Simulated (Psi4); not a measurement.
# Run report: BSiNH$_{5}$ (charge +1), single-point calculation

System: BSiNH$_{5}$, charge +1.
Method: CCSD/6-311+G**, RHF (Psi4 1.11).

The geometry is that of the parent species in another charge or spin state. The geometry comes from this level: PBE0-D4/def2-TZVP.

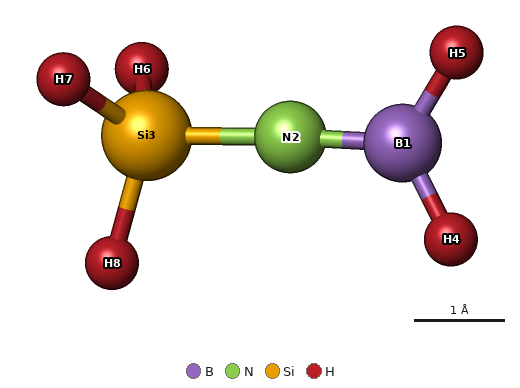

*The input geometry (ball-and-stick view, seen at a tilt; atoms are numbered from 1 in the order of the input).*

Bond lengths as drawn: B–H 1.21 Å, B–N 1.34 Å, H–Si 1.48 to 1.49 Å and N–Si 1.71 Å.

**The input (calc.py)**
```python
import psi4

psi4.set_memory('1600 MB')
psi4.set_num_threads(1)
psi4.set_output_file('run.log', False)

m = psi4.geometry("""
1 1
B     -0.508300     0.661100    -1.507600
N     -0.090200     0.177700    -0.331000
Si     0.418900    -0.502300     1.153500
H     -1.065200    -0.063100    -2.297500
H     -0.333100     1.821900    -1.789300
H     -0.256000     0.168000     2.293100
H      1.890600    -0.381400     1.304000
H      0.035400    -1.939100     1.119200
units angstrom
symmetry c1
""")

options = {'basis': '6-311+G**', 'reference': 'rhf', 'puream': True, 'e_convergence': 1e-09, 'd_convergence': 1e-08, 'scf_type': 'pk', 'num_frozen_docc': 7}
psi4.set_options(options)

e, wfn = psi4.energy('ccsd', return_wfn=True)
print('E =', round(e, 9))
```

Run on 1 thread of AMD EPYC (Zen 5), 176 GiB of memory available, shared host.

Launched with:
```bash
python calc.py
```

**The program's output**
```
h
    h
    h

    -----------------------------------------------------------------------

    Memory:     1.5 GiB
    Threads:    1
                ecpint, einsums, f̶o̶r̶t̶e̶, gauxc, gcp, g̶d̶m̶a̶, geometric, g̶p̶u̶_̶d̶f̶c̶c̶,
                i̶n̶t̶e̶g̶r̶a̶t̶o̶r̶x̶x̶, i̶p̶i̶, libefp, m̶d̶i̶, m̶p̶2̶d̶, m̶r̶c̶c̶, ooo,
                o̶p̶e̶n̶f̶e̶r̶m̶i̶o̶n̶p̶s̶i̶4̶, pcmsolver, p̶s̶i̶4̶f̶o̶c̶k̶c̶i̶, p̶s̶i̶x̶a̶s̶,
                p̶y̶e̶i̶n̶s̶u̶m̶s̶, r̶e̶s̶p̶, s̶i̶m̶i̶n̶t̶, s̶n̶s̶m̶p̶2̶,
                v̶2̶r̶d̶m̶_̶c̶a̶s̶s̶c̶f̶

   => Loading Basis Set <=

    Name: 6-311+G**
    Role: ORBITAL
    Keyword: BASIS

         ---------------------------------------------------------
                                   SCF
                              RHF Reference
                        1 Threads,   1525 MiB Core
         ---------------------------------------------------------

  ==> Geometry <==

    Molecular point group: c1
    Full point group: C1

    Geometry (in Angstrom), charge = 1, multiplicity = 1:

       Center              X                  Y                   Z               Mass
    ------------   -----------------  -----------------  -----------------  -----------------
         B           -0.596778239083     0.741801697494    -1.708762846316    11.009305360000
         N           -0.178678239083     0.258401697494    -0.532162846316    14.003074004430
         SI           0.330421760917    -0.421598302506     0.952337153684    27.976926534650
         H           -1.153678239083     0.017601697494    -2.498662846316     1.007825032230
         H           -0.421578239083     1.902601697494    -1.990462846316     1.007825032230
         H           -0.344478239083     0.248701697494     2.091937153684     1.007825032230
         H            1.802121760917    -0.300698302506     1.102837153684     1.007825032230
         H           -0.053078239083    -1.858398302506     0.918037153684     1.007825032230

  Running in c1 symmetry.

  Rotational constants: A =      2.07191  B =      0.16105  C =      0.15773 [cm^-1]
  Rotational constants: A =  62114.25537  B =   4828.15147  C =   4728.66817 [MHz]
  Nuclear repulsion =   90.859230456664065

  Charge       = 1
  Multiplicity = 1
  Electrons    = 30
  Nalpha       = 15
  Nbeta        = 15

  ==> Algorithm <==

  SCF Algorithm Type is PK.
  DIIS enabled.
  MOM disabled.
  Fractional occupation disabled.
  Guess Type is SAD.
  Energy threshold   = 1.00e-09
  Density threshold  = 1.00e-08
  Integral threshold = 1.00e-12

  ==> Primary Basis <==

  Basis Set: 6-311+G**
    Blend: 6-311+G**
    Number of shells: 54
    Number of basis functions: 104
    Number of Cartesian functions: 107
    Spherical Harmonics?: true
    Max angular momentum: 2

  ==> Integral Setup <==

  Using in-core PK algorithm.
   Calculation information:
      Number of atoms:                   8
      Number of AO shells:              54
      Number of primitives:             93
      Number of atomic orbitals:       107
      Number of basis functions:       104

      Integral cutoff                 1.00e-12
      Number of threads:                 1

  Performing in-core PK
  Using 29817060 doubles for integral storage.
  We computed 987240 shell quartets total.
  Whereas there are 1103355 unique shell quartets.

  ==> DiskJK: Disk-Based J/K Matrices <==

    J tasked:                  Yes
    K tasked:                  Yes
    wK tasked:                  No
    Memory [MiB]:             1144
    Schwarz Cutoff:          1E-12

  Minimum eigenvalue in the overlap matrix is 5.2132430156E-04.
  Reciprocal condition number of the overlap matrix is 7.1500784107E-05.
    Using symmetric orthogonalization.

  ==> Pre-Iterations <==

  SCF Guess: Superposition of Atomic Densities via on-the-fly atomic UHF (no occupation information).

   -------------------------
    Irrep   Nso     Nmo
   -------------------------
     A        104     104
   -------------------------
    Total     104     104
   -------------------------

  ==> Iterations <==

                        Total Energy        Delta E     RMS |[F,P]|

   @RHF iter SAD:  -369.89243588167943   -3.69892e+02   0.00000e+00
   @RHF iter   1:  -370.49416186644999   -6.01726e-01   3.47506e-03 DIIS/ADIIS
   @RHF iter   2:  -370.56655664262308   -7.23948e-02   3.01259e-03 DIIS/ADIIS
   @RHF iter   3:  -370.61317800669678   -4.66214e-02   6.21786e-04 DIIS/ADIIS
   @RHF iter   4:  -370.62331704988190   -1.01390e-02   3.52483e-04 DIIS/ADIIS
   @RHF iter   5:  -370.62623379384814   -2.91674e-03   1.04607e-04 DIIS/ADIIS
   @RHF iter   6:  -370.62656591404323   -3.32120e-04   1.72599e-05 DIIS
   @RHF iter   7:  -370.62657188489266   -5.97085e-06   5.43042e-06 DIIS
   @RHF iter   8:  -370.62657257076421   -6.85872e-07   1.59380e-06 DIIS
   @RHF iter   9:  -370.62657263513512   -6.43709e-08   3.45957e-07 DIIS
   @RHF iter  10:  -370.62657263878805   -3.65293e-09   9.57062e-08 DIIS
   @RHF iter  11:  -370.62657263902804   -2.39993e-10   3.57296e-08 DIIS
   @RHF iter  12:  -370.62657263907130   -4.32578e-11   1.56182e-08 DIIS
   @RHF iter  13:  -370.62657263908056   -9.26548e-12   5.00196e-09 DIIS
  Energy and wave function converged.

  ==> Post-Iterations <==

    Orbital Energies [Eh]
    ---------------------

    Doubly Occupied:

       1A    -69.014821     2A    -15.940340     3A     -7.867704
       4A     -6.362480     5A     -4.471126     6A     -4.468634
       7A     -4.467721     8A     -1.430707     9A     -1.060861
      10A     -0.864060    11A     -0.815175    12A     -0.803872
      13A     -0.773942    14A     -0.691217    15A     -0.666292

    Virtual:

      16A     -0.298221    17A     -0.112611    18A     -0.093242
      19A     -0.063902    20A     -0.060380    21A     -0.055531
      22A     -0.045649    23A     -0.024774    24A     -0.013867
      25A     -0.013583    26A      0.001928    27A      0.017251
      28A      0.045624    29A      0.060686    30A      0.075829
      31A      0.075859    32A      0.087072    33A      0.102360
      34A      0.141798    35A      0.157089    36A      0.175108
      37A      0.204657    38A      0.215631    39A      0.282854
      40A      0.303859    41A      0.320605    42A      0.364469
      43A      0.374740    44A      0.423787    45A      0.444825
      46A      0.526664    47A      0.539182    48A      0.544146
      49A      0.565202    50A      0.614975    51A      0.675122
      52A      0.712229    53A      0.804445    54A      0.867852
      55A      0.871057    56A      0.877743    57A      0.886134
      58A      0.973411    59A      0.999395    60A      1.091035
      61A      1.110948    62A      1.228650    63A      1.238382
      64A      1.238733    65A      1.331688    66A      1.348624
      67A      1.407118    68A      1.453381    69A      1.500242
      70A      1.596986    71A      1.632650    72A      1.647022
      73A      1.687398    74A      1.689992    75A      1.722046
      76A      1.924973    77A      1.956616    78A      1.984170
      79A      2.036621    80A      2.042489    81A      2.064408
      82A      2.201867    83A      2.223653    84A      2.268348
      85A      2.417277    86A      2.462580    87A      2.607547
      88A      2.732060    89A      2.742850    90A      2.795972
      91A      2.813403    92A      2.834024    93A      2.911909
      94A      3.029190    95A      3.979671    96A      4.023296
      97A      4.556582    98A      6.059360    99A     12.086183
     100A     12.088706   101A     12.156726   102A     15.392459
     103A     36.496827   104A    143.872462

    Final Occupation by Irrep:
              A
    DOCC [    15 ]
    NA   [    15 ]
    NB   [    15 ]

  @RHF Final Energy:  -370.62657263908056

   => Energetics <=

    Nuclear Repulsion Energy =             90.8592304566640649
    One-Electron Energy =                -683.5737008770006469
    Two-Electron Energy =                 222.0878977812560890
    Total Energy =                       -370.6265726390805639

Computation Completed

Properties will be evaluated at   0.000000,   0.000000,   0.000000 [a0]

Properties computed using the SCF density matrix

 Multipole Moments:

 ------------------------------------------------------------------------------------
     Multipole            Electronic (a.u.)      Nuclear  (a.u.)        Total (a.u.)
 ------------------------------------------------------------------------------------

 L = 1.  Multiply by 2.5417464519 to convert [e a0] to [Debye]
 Dipole X            :         -0.7762547            0.4168256           -0.3594292
 Dipole Y            :          1.0361729           -0.7081699            0.3280030
 Dipole Z            :         -2.2648615            1.2990956           -0.9657659
 Magnitude           :                                                    1.0814246

 ------------------------------------------------------------------------------------

	total time  =          2 seconds =       0.03 minutes
 MINTS: Wrapper to libmints.

   Calculation information:
      Number of threads:                 1
      Number of atoms:                   8
      Number of AO shells:              54
      Number of SO shells:              54
      Number of primitives:             93
      Number of atomic orbitals:       107
      Number of basis functions:       104

      Number of irreps:                  1
      Integral cutoff                 1.00e-12
      Number of functions per irrep: [ 104 ]

 OEINTS: Overlap, kinetic, potential, dipole, and quadrupole integrals
         stored in file 35.

      Computing two-electron integrals...done
      Computed 13360851 non-zero two-electron integrals.
        Stored in file 33.

	Wfn Parameters:
	--------------------
	Wavefunction         = CCSD
	Number of irreps     = 1
	Number of MOs        = 104
	Number of active MOs = 97
	AO-Basis             = NONE
	Semicanonical        = false
	Reference            = RHF
	Print Level          = 1

	IRREP	# MOs	# FZDC	# DOCC	# SOCC	# VIRT	# FZVR
	-----	-----	------	------	------	------	------
	 A	   104	    7	    8	    0	    89	    0
	Transforming integrals...
	IWL integrals will be deleted.
	(OO|OO)...
	Presorting SO-basis two-electron integrals.
	Sorting File: SO Ints (nn|nn) nbuckets = 1
	Constructing frozen core operators
	Starting first half-transformation.
	Sorting half-transformed integrals.
	First half integral transformation complete.
	Starting second half-transformation.
	Two-electron integral transformation complete.
	(OO|OV)...
	Starting second half-transformation.
	Two-electron integral transformation complete.
	(OO|VV)...
	Starting second half-transformation.
	Two-electron integral transformation complete.
	(OV|OO)...
	Starting first half-transformation.
	Sorting half-transformed integrals.
	First half integral transformation complete.
	Starting second half-transformation.
	Two-electron integral transformation complete.
	(OV|OV)...
	Starting second half-transformation.
	Two-electron integral transformation complete.
	(OV|VV)...
	Starting second half-transformation.
	Two-electron integral transformation complete.
	(VV|OO)...
	Starting first half-transformation.
	Sorting half-transformed integrals.
	First half integral transformation complete.
	Starting second half-transformation.
	Two-electron integral transformation complete.
	(VV|OV)...
	Starting second half-transformation.
	Two-electron integral transformation complete.
	(VV|VV)...
	Starting second half-transformation.
	Two-electron integral transformation complete.
	Frozen core energy     =   -412.22543465132776

	Size of irrep 0 of <ab|cd> integrals:     62.742 (MW) /    501.938 (MB)
	Total:                                    62.742 (MW) /    501.938 (MB)

	Size of irrep 0 of <ia|bc> integrals:      5.640 (MW) /     45.118 (MB)
	Total:                                     5.640 (MW) /     45.118 (MB)

	Size of irrep 0 of tijab amplitudes:       0.507 (MW) /      4.056 (MB)
	Total:                                     0.507 (MW) /      4.056 (MB)

	Nuclear Rep. energy          =     90.85923045666406
	SCF energy                   =   -370.62657263908056
	One-electron energy          =    -84.30848238051263
	Two-electron energy          =     35.04811393609625
	Reference energy             =   -370.62657263908005

	total time  =          7 seconds =       0.12 minutes
            **************************
            *                        *
            *        CCENERGY        *
            *                        *
            **************************

    Nuclear Rep. energy (wfn)     =   90.859230456664065
    SCF energy          (wfn)     = -370.626572639080564
    Reference energy    (file100) = -370.626572639080052

    Input parameters:
    -----------------
    Wave function   =     CCSD
    Reference wfn   =     RHF
    Brueckner       =     No
    Memory (Mbytes) =     1600.0
    Maxiter         =     50
    R_Convergence   =     1.0e-07
    E_Convergence   =     1.0e-09
    Restart         =     Yes
    DIIS            =     Yes
    AO Basis        =     NONE
    ABCD            =     NEW
    Cache Level     =     2
    Cache Type      =     LOW
    Print Level     =     1
    Num. of threads =     1
    # Amps to Print =     10
    Print MP2 Amps? =     No
    Analyze T2 Amps =     No
    Print Pair Ener =     No
    Local CC        =     No
    SCS-MP2         =     False
    SCSN-MP2        =     False
    SCS-CCSD        =     False

MP2 correlation energy -0.3389236454407125
                Solving CC Amplitude Equations
                ------------------------------
  Iter             Energy              RMS        T1Diag      D1Diag    New D1Diag    D2Diag
  ----     ---------------------    ---------   ----------  ----------  ----------   --------
     0        -0.338923645440712    0.000e+00    0.000000    0.000000    0.000000    0.147505
     1        -0.368025824493082    1.087e-01    0.021753    0.078971    0.078971    0.157198
     2        -0.385959585231962    4.789e-02    0.025527    0.088428    0.088428    0.184905
     3        -0.395096664867902    3.445e-02    0.036516    0.128415    0.128415    0.201943
     4        -0.396389356044458    1.532e-02    0.044037    0.154321    0.154321    0.214133
     5        -0.396714274377532    5.677e-03    0.046583    0.163540    0.163540    0.217865
     6        -0.396804942352179    2.067e-03    0.047029    0.165129    0.165129    0.218201
     7        -0.396817248776371    9.775e-04    0.047132    0.165398    0.165398    0.218202
     8        -0.396824872549998    6.281e-04    0.047162    0.165465    0.165465    0.218199
     9        -0.396837662216096    2.796e-04    0.047182    0.165507    0.165507    0.218226
    10        -0.396834339123745    1.274e-04    0.047182    0.165493    0.165493    0.218217
    11        -0.396834938872678    4.861e-05    0.047179    0.165481    0.165481    0.218219
    12        -0.396834524102397    2.200e-05    0.047182    0.165492    0.165492    0.218221
    13        -0.396835506483662    1.086e-05    0.047182    0.165489    0.165489    0.218224
    14        -0.396835861947696    5.029e-06    0.047182    0.165491    0.165491    0.218226
    15        -0.396835919575520    2.434e-06    0.047182    0.165491    0.165491    0.218227
    16        -0.396835896943512    1.254e-06    0.047182    0.165490    0.165490    0.218227
    17        -0.396835876304752    5.891e-07    0.047182    0.165490    0.165490    0.218227
    18        -0.396835870946841    2.412e-07    0.047182    0.165490    0.165490    0.218227
    19        -0.396835880138293    1.223e-07    0.047182    0.165491    0.165491    0.218227
    20        -0.396835884035731    6.074e-08    0.047182    0.165491    0.165491    0.218228
    21        -0.396835886618724    4.303e-08    0.047182    0.165491    0.165491    0.218228
    22        -0.396835887858303    2.970e-08    0.047182    0.165491    0.165491    0.218228
    23        -0.396835887168545    2.293e-08    0.047182    0.165491    0.165491    0.218228
    24        -0.396835887425719    1.417e-08    0.047182    0.165491    0.165491    0.218228

    Iterations converged.

    Largest TIA Amplitudes:
              5   0        -0.1570080271
              4   1         0.0598986082
              7   1         0.0358543578
              4  11         0.0287210984
              5  15        -0.0233555253
              6   0         0.0227095111
              5  34         0.0204772076
              5  18         0.0201397729
              4  27         0.0193264423
              4   6         0.0142564327

    Largest TIjAb Amplitudes:
      5   5   0   0        -0.1211962318
      6   6   0   0        -0.0500573883
      4   5   1   0        -0.0465995121
      5   4   0   1        -0.0465995121
      4   4   0   0        -0.0394748681
      3   3   0   0        -0.0362443542
      0   0   0   0        -0.0317833450
      2   2   0   0        -0.0278105812
      4   4   1   1        -0.0267400846
      4   4  37  37        -0.0216865335

    SCF energy       (wfn)                    = -370.626572639080564
    Reference energy (file100)                = -370.626572639080052

    Opposite-spin MP2 correlation energy      =   -0.273804870081287
    Same-spin MP2 correlation energy          =   -0.065118775359426
    Singles MP2 correlation energy            =   -0.000000000000000
    MP2 correlation energy                    =   -0.338923645440712
      * MP2 total energy                      = -370.965496284520782

    Opposite-spin CCSD correlation energy     =   -0.328215927172181
    Same-spin CCSD correlation energy         =   -0.068619960253538
    Singles CCSD correlation energy           =    0.000000000000000
    CCSD correlation energy                   =   -0.396835887425719
      * CCSD total energy                     = -371.023408526505762
```

**Standard output**
```
E = -371.023408527
```

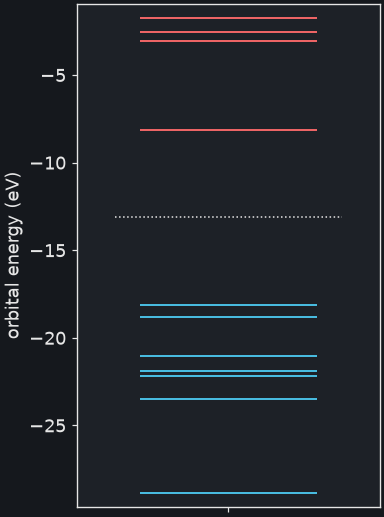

*Orbital energies near the frontier (SCF reference); the dotted line parts filled from empty levels, and levels within 0.02 eV of each other stand side by side.*

Highest filled −18.13 eV, lowest empty −8.12 eV, 10.01 eV apart.

**Key numbers**

- outcome: converged
- total energy: −371.023409 hartree
- SCF energy: −370.626573 hartree
- MP2 energy: −370.965496 hartree
- CCSD energy: −371.023409 hartree
- correlation energy: −0.396836 hartree
- basis functions: 104
- T1 diagnostic: 0.047
- HOMO of the SCF reference: −18.13 eV
- LUMO of the SCF reference: −8.12 eV
- wall time: 27 s
- peak memory: 1.1 GiB

Also noted for this run: large T1.
